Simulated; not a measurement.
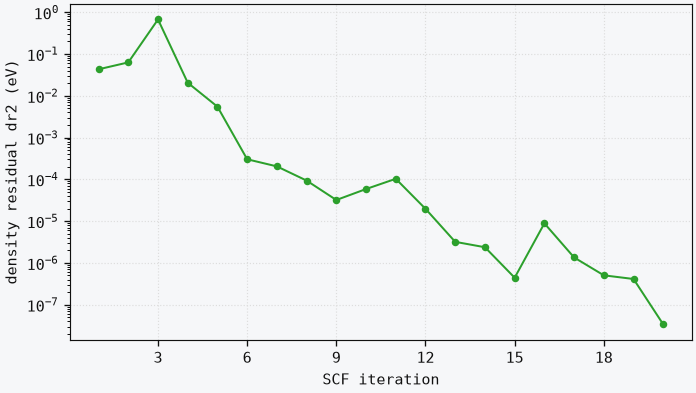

The plot shows the SCF iterations of a calculation: density residual dr2. The run starts from the density of an earlier run. dr2 is the charge part; the magnetisation has a residual of its own.

- system: HfSiNiSnRh2F6 (interface cell, 12 atoms in the cell)
- method: DFT, PAW plane waves, PBE; cutoff 420 eV, 4×4×2 k-mesh, Fermi–Dirac smearing of 0.1 eV, collinear spins

**How did this run end?**

It converged, after 20 iterations. The residual falls unevenly and jumps up by a factor of two or more twice on the way down, most sharply at step 16 (by a factor of about 20).

Run time: the run behind this (12 atoms in its input) took 1.7 min (wall time) on 2 threads (processor not recorded). The program was a development build.
